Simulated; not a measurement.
**AlHO: geometry relaxation**

System: AlHO.
Method: B3LYP/def2-SVP, RKS.

Figures and captions count atoms from 1; the log counts them from 0 in places.

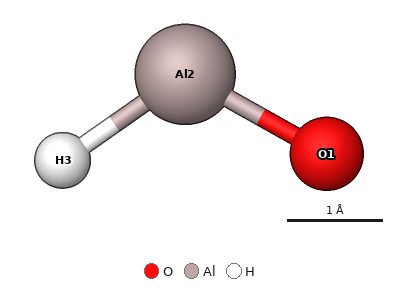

*The structure as given in the input (ball-and-stick view, seen on its broad side; atoms are numbered from 1 in the order of the input). Sticks mark near contacts.*

### Input
```yaml
crystal:
  periodic: [false, false, false]
  atoms:
    - symbol: O
      position_ang: [0.062600, -0.856300, 1.401400]
    - symbol: Al
      position_ang: [0.011300, 0.029900, -0.080400]
    - symbol: H
      position_ang: [-1.149600, -0.360800, -1.076000]
basis:
  gaussian: {orbitals: def2-SVP}
hamiltonian: {xc: {name: B3LYP}}
relax: {}
```

Run as:
```bash
dft run job.yaml --threads 1 --pin off --max-ram 3480MiB --events-out events.jsonl --progress --plain --runs-dir runs
```

### The program's output
```
The last accepted step is kept in runs//last_step.txt (removed where the run ends without a failure and the disk answers)
Functional definition: B3LYP
  name "B3LYP"
  parameter a0 = 0.2
  parameter ax = 0.72
  parameter ac = 0.81
  exchange = (1 - a0 - ax)*slater_x + ax*b88_x + a0*exact_x
  correlation = (1 - ac)*vwn_rpa_c + ac*lyp_c
360 factors; integrals over basis functions are off by at most 4.0e-4 eV
mean field evaluation 1: about -8642.7255 eV, gradient 7.2e1 eV
mean field evaluation 2: about -8453.8941 eV, gradient 1.8e2 eV
mean field evaluation 4: about -8653.4403 eV, gradient 2.5e1 eV
mean field evaluation 8: about -8655.1271 eV, gradient 1.3e-1 eV
mean field evaluation 16: about -8655.1287 eV, gradient 1.6e-5 eV
mean field -8655.12869940 eV, -318.0701130461 hartree, gradient 1.6e-5 eV, S^2 0.000000; 0 other end points of the search recorded, 0 dependent functions left out
the calculation of the forces begins
reference -8655.12888616 eV, -318.0701199095 hartree; 11, 11 occupied and 26, 26 virtual orbitals, 360 factors
relax step   1: F+E_penalty+E_count = -8655.12869940 eV  Δ(F+E_penalty+E_count) = +0.000e0 eV  max|allowed force component| = 3.099e0 eV/Å  Δτ_max = 0.0000 Å  (27 SCF iters, accepted)
these checks for a lower state are left out or cut short: starts, cluster_reference, orbital_swaps, neighbouring_geometries, increment
360 factors; integrals over basis functions are off by at most 4.1e-4 eV
mean field -8655.65229441 eV, -318.0893548076 hartree, gradient 2.0e-5 eV, S^2 0.000000; 0 other end points of the search recorded, 0 dependent functions left out
the calculation of the forces begins
reference -8655.65248313 eV, -318.0893617432 hartree; 11, 11 occupied and 26, 26 virtual orbitals, 360 factors
relax step   2: F+E_penalty+E_count = -8655.65229441 eV  Δ(F+E_penalty+E_count) = -5.236e-1 eV  max|allowed force component| = 2.552e0 eV/Å  Δτ_max = 0.1954 Å  (32 SCF iters, accepted)
these checks for a lower state are left out or cut short: starts, cluster_reference, orbital_swaps, neighbouring_geometries, increment
360 factors; integrals over basis functions are off by at most 3.6e-4 eV
mean field evaluation 32: about -8655.9903 eV, gradient 5.6e-5 eV
mean field -8655.99029116 eV, -318.1017759593 hartree, gradient 5.6e-5 eV, S^2 0.000000; 0 other end points of the search recorded, 0 dependent functions left out
the calculation of the forces begins
reference -8655.99047785 eV, -318.1017828200 hartree; 11, 11 occupied and 26, 26 virtual orbitals, 360 factors
relax step   3: F+E_penalty+E_count = -8655.99029116 eV  Δ(F+E_penalty+E_count) = -3.380e-1 eV  max|allowed force component| = 2.430e0 eV/Å  Δτ_max = 0.1989 Å  (26 SCF iters, accepted)
these checks for a lower state are left out or cut short: starts, cluster_reference, orbital_swaps, neighbouring_geometries, increment
360 factors; integrals over basis functions are off by at most 4.0e-4 eV
mean field -8656.12845764 eV, -318.1068534835 hartree, gradient 2.2e-5 eV, S^2 0.000000; 0 other end points of the search recorded, 0 dependent functions left out
the calculation of the forces begins
reference -8656.12864420 eV, -318.1068603397 hartree; 11, 11 occupied and 26, 26 virtual orbitals, 360 factors
relax step   4: F+E_penalty+E_count = -8656.12845764 eV  Δ(F+E_penalty+E_count) = -1.382e-1 eV  max|allowed force component| = 2.566e-1 eV/Å  Δτ_max = 0.1143 Å  (26 SCF iters, accepted)
these checks for a lower state are left out or cut short: starts, cluster_reference, orbital_swaps, neighbouring_geometries, increment
360 factors; integrals over basis functions are off by at most 3.9e-4 eV
mean field -8656.15002219 eV, -318.1076459661 hartree, gradient 8.1e-6 eV, S^2 0.000000; 0 other end points of the search recorded, 0 dependent functions left out
the calculation of the forces begins
reference -8656.15020904 eV, -318.1076528327 hartree; 11, 11 occupied and 26, 26 virtual orbitals, 360 factors
relax step   5: F+E_penalty+E_count = -8656.15002219 eV  Δ(F+E_penalty+E_count) = -2.156e-2 eV  max|allowed force component| = 1.896e-1 eV/Å  Δτ_max = 0.0836 Å  (26 SCF iters, accepted)
these checks for a lower state are left out or cut short: starts, cluster_reference, orbital_swaps, neighbouring_geometries, increment
360 factors; integrals over basis functions are off by at most 3.9e-4 eV
mean field -8656.15144593 eV, -318.1076982879 hartree, gradient 8.9e-6 eV, S^2 0.000000; 0 other end points of the search recorded, 0 dependent functions left out
the calculation of the forces begins
reference -8656.15163314 eV, -318.1077051678 hartree; 11, 11 occupied and 26, 26 virtual orbitals, 360 factors
relax step   6: F+E_penalty+E_count = -8656.15144593 eV  Δ(F+E_penalty+E_count) = -1.424e-3 eV  max|allowed force component| = 1.618e-2 eV/Å  Δτ_max = 0.0090 Å  (24 SCF iters, accepted)
these checks for a lower state are left out or cut short: starts, cluster_reference, orbital_swaps, neighbouring_geometries, increment
360 factors; integrals over basis functions are off by at most 3.9e-4 eV
mean field -8656.15144896 eV, -318.1076983993 hartree, gradient 1.3e-5 eV, S^2 0.000000; 0 other end points of the search recorded, 0 dependent functions left out
the calculation of the forces begins
reference -8656.15163619 eV, -318.1077052796 hartree; 11, 11 occupied and 26, 26 virtual orbitals, 360 factors
relax step   7: F+E_penalty+E_count = -8656.15144896 eV  Δ(F+E_penalty+E_count) = -3.030e-6 eV  max|allowed force component| = 1.797e-4 eV/Å  Δτ_max = 0.0003 Å  (17 SCF iters, accepted)
360 factors; integrals over basis functions are off by at most 3.9e-4 eV
mean field evaluation 64: about -8472.9938 eV, gradient 1.8e2 eV
```

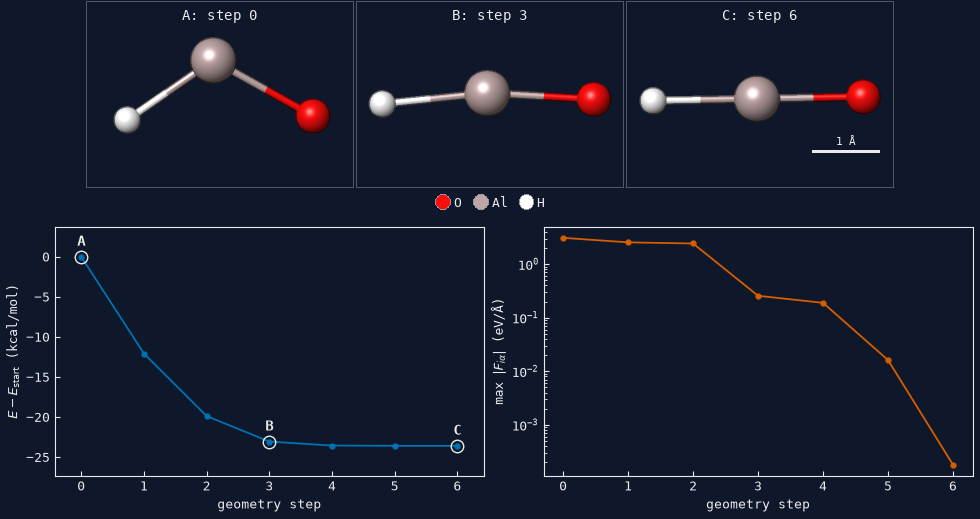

*Frames of the relaxation (ball-and-stick view, seen on its broad side) above the curves, on which the letters mark them (the first geometry is step 0 here and step 1 in the log).*

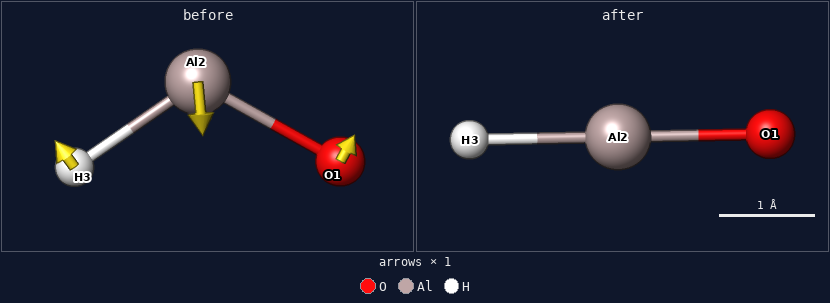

*Before (left) and after (right) the relaxation, at one scale (ball-and-stick view, seen on its broad side). The yellow arrows give the displacements, at true length.*

The largest move after the best rigid fit is that of Al2, 0.59 Å. Largest moves by element: Al 0.59 Å, H 0.36 Å, O 0.33 Å. Among the contacts that change: O1–Al2 1.727 → 1.605 Å, Al2–H3 1.578 → 1.566 Å. Among the angles that change: O1–Al2–H3 115.8° → 180.0°. Over 6 geometry steps the energy falls by 23.6 kcal/mol. Largest force component: 3.1 eV/Å at the start, 0.00018 eV/Å at the end. (Atoms are counted from 1 in the order of the input.)

```
mean field -8656.15144896 eV, -318.1076983993 hartree, gradient 1.3e-5 eV, S^2 0.000000; 1 other end points of the search recorded, 0 dependent functions left out
the calculation of the forces begins
reference -8656.15163619 eV, -318.1077052796 hartree; 11, 11 occupied and 26, 26 virtual orbitals, 360 factors
Total energy: -8656.15163619 eV, -318.1077052796 hartree
Atom 0 at     0.336574    -0.670363     1.487197 Å, force    -0.000059     0.000031    -0.000131 eV/Å
Atom 1 at    -0.364210    -0.393496     0.070244 Å, force     0.000077    -0.000046     0.000180 eV/Å
Atom 2 at    -1.048064    -0.123340    -1.312440 Å, force    -0.000018     0.000015    -0.000049 eV/Å
Dipole moment:    -0.370074     0.146210    -0.748274 e Å
```

### Trajectory as extended XYZ (Å, eV, eV/Å), 7 frames, from step=1 to step=7
```
3
Properties=species:S:1:pos:R:3:forces:R:3 step=1 energy=-8655.12870
O     0.0626   -0.8563    1.4014    0.5266   2.0404  -2.5135
Al    0.0113    0.0299   -0.0804   -0.7574  -2.6102   3.0988
H    -1.1496   -0.3608   -1.0760    0.2308   0.5698  -0.5853
3
Properties=species:S:1:pos:R:3:forces:R:3 step=2 energy=-8655.65229
O     0.1890   -0.8077    1.5001   -0.1046   1.5123  -2.5525
Al   -0.1088   -0.1124   -0.0213   -0.4572  -1.9560   2.4759
H    -1.1559   -0.2671   -1.2338    0.5618   0.4437   0.0765
3
Properties=species:S:1:pos:R:3:forces:R:3 step=3 energy=-8655.99029
O     0.2540   -0.7329    1.4717    0.9265  -0.4537   2.0127
Al   -0.2173   -0.2582    0.0595   -1.4715   0.2390  -2.4305
H    -1.1124   -0.1961   -1.2862    0.5450   0.2146   0.4178
3
Properties=species:S:1:pos:R:3:forces:R:3 step=4 energy=-8656.12846
O     0.3103   -0.7027    1.5021   -0.0002   0.1530  -0.2438
Al   -0.3035   -0.3333    0.0591   -0.2537  -0.2141  -0.0128
H    -1.0826   -0.1512   -1.3162    0.2539   0.0611   0.2566
3
Properties=species:S:1:pos:R:3:forces:R:3 step=5 energy=-8656.15002
O     0.3334   -0.6709    1.4836    0.0002   0.0049  -0.0075
Al   -0.3642   -0.3905    0.0655    0.0862  -0.0436   0.1896
H    -1.0449   -0.1258   -1.3041   -0.0864   0.0387  -0.1820
3
Properties=species:S:1:pos:R:3:forces:R:3 step=6 energy=-8656.15145
O     0.3365   -0.6704    1.4872   -0.0050   0.0022  -0.0104
Al   -0.3642   -0.3934    0.0700    0.0076  -0.0035   0.0162
H    -1.0480   -0.1234   -1.3122   -0.0027   0.0013  -0.0058
3
Properties=species:S:1:pos:R:3:forces:R:3 step=7 energy=-8656.15145
O     0.3366   -0.6704    1.4872   -0.0001   0.0000  -0.0001
Al   -0.3642   -0.3935    0.0702    0.0001   0.0000   0.0002
H    -1.0481   -0.1233   -1.3124    0.0000   0.0000   0.0000
```

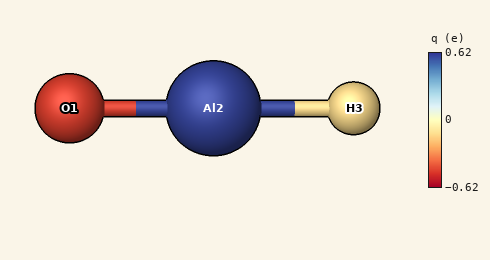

*Mulliken charges, as the colour of each atom (ball-and-stick view, seen at a tilt; atoms are numbered from 1 in the order of the input).*

By element: O −0.46, Al +0.59 and H −0.13 e.

### Summary

```csv
quantity,value
outcome,converged
total energy,−318.107705 hartree
basis functions,37
largest force,0.000 eV/Å
SCF solution under orbital rotations,stable
dipole moment,4.07 D
hardware,"1 thread of Arm Neoverse V2, 128 GiB of memory available, shared host"
wall time,4.8 s
peak memory,0.094 GiB
```
